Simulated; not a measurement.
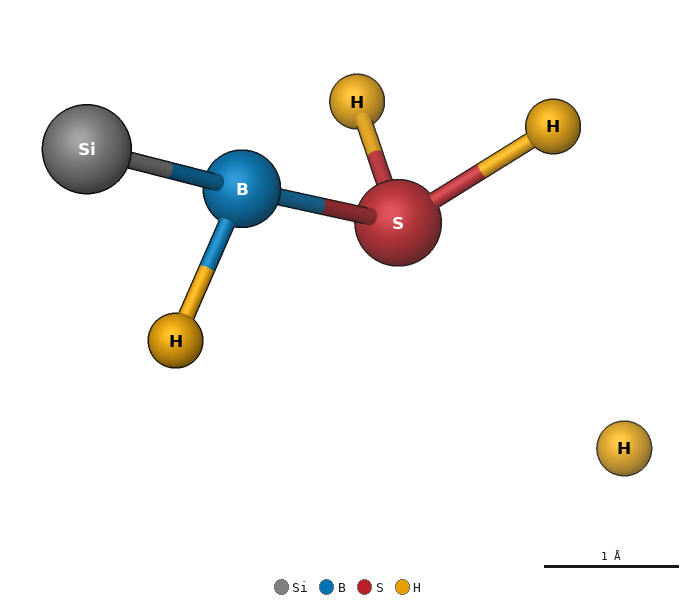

Ball-and-stick drawing of a structure. Every bond is drawn as one stick, whatever its order.

Charge 0, doublet. The computed structure is the end point of a PBE-D4/def2-SVP optimisation. No frequency run is at hand to confirm it as a minimum.

Give the formula.

BH₄SSi, 7 atoms: 1 boron, 4 hydrogen, 1 sulfur and 1 silicon. Judged by distances it falls into 2 fragments: BH3SSi, H.

Count the bonded pairs by element.

2 S–H, 1 B–Si, 1 B–S, 1 B–H. Sticks follow a distance rule.

The run behind this (7 atoms in its input) needed 39 s of wall time on 2 threads of Arm Neoverse V1. The host was shared, so the time is rough. The program was a development build.
